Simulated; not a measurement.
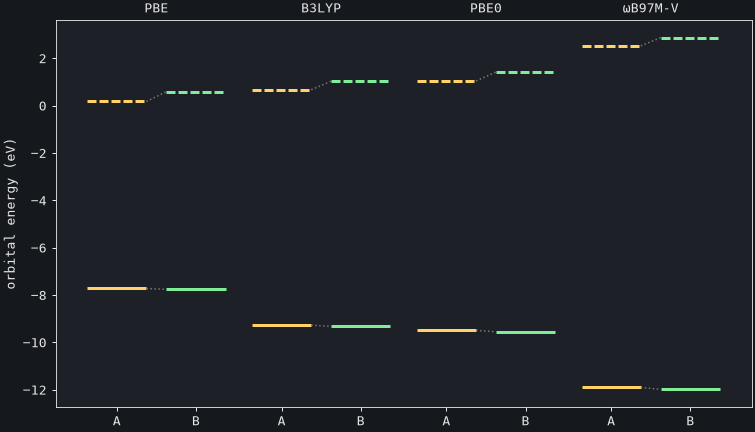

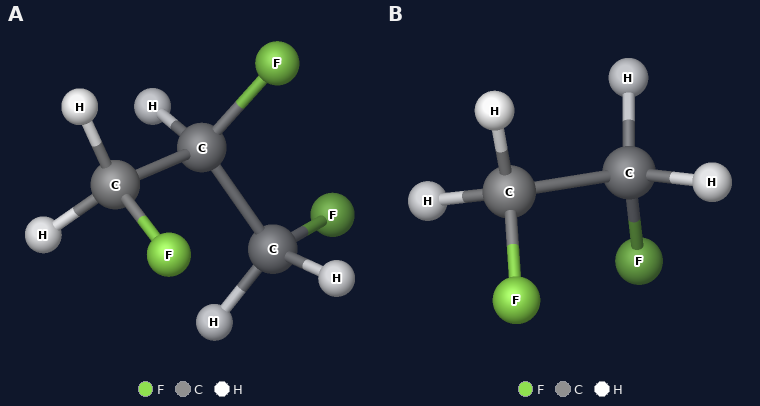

One change: A, C₃H₅F₃ (SMILES FCC(F)CF), becomes B, C₂H₄F₂ (SMILES FCCF). CH₂F (bound through C) on C is replaced by H. HOMO (solid) and LUMO (dashed) computed in def2-TZVPP at PBE0-D4/def2-TZVP geometries, both minima by their frequencies, gas phase. Empty levels above zero depend strongly on the basis.

**What does the change do to HOMO and LUMO?**

PBE: the HOMO falls by 0.03 eV, the LUMO rises by 0.41 eV, and the separation goes from 7.90 to 8.35 eV. B3LYP: the HOMO falls by 0.05 eV, the LUMO rises by 0.36 eV, and the separation goes from 9.94 to 10.36 eV. PBE0: the HOMO falls by 0.06 eV, the LUMO rises by 0.38 eV, and the separation goes from 10.53 to 10.97 eV. ωB97M-V: the HOMO falls by 0.08 eV, the LUMO rises by 0.35 eV, and the separation goes from 14.43 to 14.86 eV.

**Do the functionals agree on the effect?**

They agree on the direction for both levels; the HOMO shift lies between −0.08 and −0.03 eV and the LUMO shift between 0.35 and 0.41 eV, while the separations themselves differ by up to 6.5 eV between functionals.

Note: one conformer of each flexible molecule.
